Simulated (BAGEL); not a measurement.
# MgN2H4 (SMILES [NH2][Mg][NH2]) at HF/def2-TZVP (density fitting with qzvpp-jkfit)

What is the vertical singlet–triplet gap of MgN2H4 at HF/def2-TZVP (density fitting with qzvpp-jkfit)? 

The calculation is run with BAGEL 1.2.2.

2 further runs of the same task are left out: 2 set aside as unsound or not needed.

**1. Starting point**

The species is MgN2H4 (7 atoms), meant as a singlet with charge 0. SMILES: `[NH2][Mg][NH2]`. Geometry: relaxed at PBE0-D4/def2-TZVP.

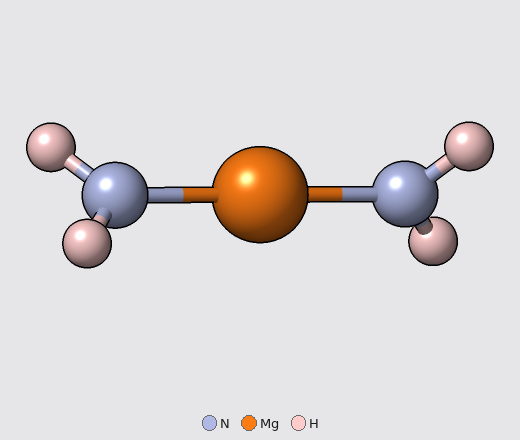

The structure, seen from a chosen angle (nitrogen light blue, magnesium orange, hydrogen pink).

**2. A single-point energy at HF/def2-TZVP (density fitting with qzvpp-jkfit)**

File job.json:

```json
{ "bagel" : [

{
  "title" : "molecule",
  "basis" : "def2-tzvp.json",
  "df_basis" : "qzvpp-jkfit",
  "angstrom" : true,
  "geometry" : [
    { "atom" : "N", "xyz" : [   -1.567200,   -0.033600,   -1.042200 ] },
    { "atom" : "Mg", "xyz" : [    0.008800,   -0.009600,   -0.006700 ] },
    { "atom" : "N", "xyz" : [    1.584700,    0.014200,    1.029100 ] },
    { "atom" : "H", "xyz" : [   -2.312000,   -0.711700,   -0.984600 ] },
    { "atom" : "H", "xyz" : [   -1.824400,    0.629300,   -1.757900 ] },
    { "atom" : "H", "xyz" : [    2.457500,   -0.438600,    0.803100 ] },
    { "atom" : "H", "xyz" : [    1.713700,    0.482100,    1.913500 ] }
  ]
},
{ "title" : "hf" },
{ "title" : "print", "file" : "orbitals.molden", "orbitals" : true }

]}
```

The basis set def2-TZVP is read from a file made from the Basis Set Exchange's data (not shown).

Launch:

```bash
$ BAGEL_NUM_THREADS=1 BAGEL job.json > job.out
```

What it wrote:

```text
* using 1 threads per process

  ===============================================================
  ===============================================================

  *** Geometry ***

  { "atom" : "N", "xyz" : [     -2.961579,     -0.063495,     -1.969473 ] },
  { "atom" : "Mg", "xyz" : [      0.016630,     -0.018141,     -0.012661 ] },
  { "atom" : "N", "xyz" : [      2.994649,      0.026834,      1.944717 ] },
  { "atom" : "H", "xyz" : [     -4.369047,     -1.344918,     -1.860624 ] },
  { "atom" : "H", "xyz" : [     -3.447616,      1.189205,     -3.321950 ] },
  { "atom" : "H", "xyz" : [      4.644002,     -0.828834,      1.517639 ] },
  { "atom" : "H", "xyz" : [      3.238424,      0.911037,      3.615991 ] },

  Number of auxiliary basis functions:      338

  Since a DF basis is specified, we compute 2- and 3-index integrals:
    o Being stored without compression. Storage requirement is 0.038 GB

  Number of basis functions:      118
  Number of electrons      :       30

    * METHOD: MOLECULE                             0.16

  *** RHF ***

  === Nuclear Repulsion ===
    82.8153583045

      * DIIS with orbital gradients will be used.

  === RHF iteration (def2-tzvp.json) ===
      0       -310.56958346          0.02837789           0.05
      1       -310.76445819          0.01922445           0.05
      2       -310.91451417          0.00126775           0.04
      3       -310.91572252          0.00022615           0.05
      4       -310.91578158          0.00005162           0.05
      5       -310.91578626          0.00001655           0.05
      6       -310.91578673          0.00000456           0.05
      7       -310.91578676          0.00000100           0.05
      8       -310.91578676          0.00000060           0.05
      9       -310.91578676          0.00000011           0.05
     10       -310.91578676          0.00000003           0.05
     11       -310.91578676          0.00000001           0.05
     12       -310.91578676          0.00000000           0.05
    * SCF iteration converged.

    * Permanent dipole moment:
           (    0.000010,    -0.000195,     0.000199) a.u.

    * METHOD: HF                                   0.74

    * METHOD: PRINT                                0.05

  ===============================================================
```

Wall time 1.2 s (1 thread of AMD EPYC 7B13 (Zen 3), shared host); peak memory 0.11 GiB.

**3. The triplet**

File input.json:

```json
{ "bagel": [

{
  "title": "molecule",
  "basis": "def2-tzvp.json",
  "df_basis": "qzvpp-jkfit",
  "angstrom": true,
  "geometry": [
    { "atom": "N", "xyz": [      -1.567200,      -0.033600,      -1.042200 ] },
    { "atom": "Mg", "xyz": [       0.008800,      -0.009600,      -0.006700 ] },
    { "atom": "N", "xyz": [       1.584700,       0.014200,       1.029100 ] },
    { "atom": "H", "xyz": [      -2.312000,      -0.711700,      -0.984600 ] },
    { "atom": "H", "xyz": [      -1.824400,       0.629300,      -1.757900 ] },
    { "atom": "H", "xyz": [       2.457500,      -0.438600,       0.803100 ] },
    { "atom": "H", "xyz": [       1.713700,       0.482100,       1.913500 ] }
  ]
},

{ "title": "uhf", "nopen": 2 },

{ "title": "print", "file": "orbitals.molden", "orbitals": true }

]}
```

The basis set def2-TZVP is read from a file made from the Basis Set Exchange's data (not shown).

Launch:

```bash
$ BAGEL_NUM_THREADS=1 BAGEL input.json > input.out
```

What it wrote:

```text
* using 1 threads per process

  ===============================================================
  ===============================================================

  *** Geometry ***

  { "atom" : "N", "xyz" : [     -2.961579,     -0.063495,     -1.969473 ] },
  { "atom" : "Mg", "xyz" : [      0.016630,     -0.018141,     -0.012661 ] },
  { "atom" : "N", "xyz" : [      2.994649,      0.026834,      1.944717 ] },
  { "atom" : "H", "xyz" : [     -4.369047,     -1.344918,     -1.860624 ] },
  { "atom" : "H", "xyz" : [     -3.447616,      1.189205,     -3.321950 ] },
  { "atom" : "H", "xyz" : [      4.644002,     -0.828834,      1.517639 ] },
  { "atom" : "H", "xyz" : [      3.238424,      0.911037,      3.615991 ] },

  Number of auxiliary basis functions:      338

  Since a DF basis is specified, we compute 2- and 3-index integrals:
    o Being stored without compression. Storage requirement is 0.038 GB

  Number of basis functions:      118
  Number of electrons      :       30

    * METHOD: MOLECULE                             0.16

  *** Open-shell HF ***

  === Nuclear Repulsion ===
    82.8153583045

      * DIIS with orbital gradients will be used.

  === UHF iteration (def2-tzvp.json) ===
      0       -310.51827886          0.04136657           0.09
      1       -310.68057749          0.02504140           0.09
      2       -310.73236563          0.01664913           0.09
      3       -310.76550154          0.00231931           0.09
      4       -310.77611185          0.00365153           0.09
      5       -310.77803539          0.00354481           0.09
      6       -310.79904182          0.00127352           0.09
      7       -310.79972027          0.00052597           0.14
      8       -310.80030710          0.00012743           0.10
      9       -310.80039650          0.00030179           0.10
     10       -310.80041990          0.00026214           0.09
     11       -310.80048146          0.00002296           0.09
     12       -310.80049787          0.00001432           0.09
     13       -310.80050927          0.00000696           0.09
     14       -310.80051153          0.00000311           0.09
     15       -310.80051179          0.00000122           0.09
     16       -310.80051187          0.00000051           0.09
     17       -310.80051188          0.00000020           0.09
     18       -310.80051188          0.00000008           0.12
     19       -310.80051188          0.00000003           0.08
     20       -310.80051188          0.00000002           0.08
     21       -310.80051188          0.00000001           0.08
    * SCF iteration converged.

    * S^2 (UHF) is 2.0102

    * Permanent dipole moment:
           (   -1.520631,    -0.022585,    -1.000282) a.u.

    * METHOD: UHF                                  2.26

    * METHOD: PRINT                                0.05

  ===============================================================
```

It took 2.7 s on 1 thread of AMD EPYC 7B13 (Zen 3), shared host; peak memory 0.11 GiB.

**4. Summary of results**

Level: HF/def2-TZVP (density fitting with qzvpp-jkfit).

| quantity | value |
| --- | --- |
| singlet: total energy | -310.91579 Eh |
| singlet: dipole moment | 0.00 D |
| singlet: HOMO energy | -9.53 eV |
| singlet: LUMO energy | 1.31 eV |
| singlet: HOMO–LUMO gap | 10.84 eV |
| triplet: total energy | -310.80051 Eh |
| triplet: dipole moment | 4.63 D |
| triplet: ⟨S²⟩ | 2.010 |
| vertical energy of the triplet above the singlet | 3.137 eV |

What this shows: At this shape the triplet lies 3.14 eV (72 kcal/mol) above the singlet.
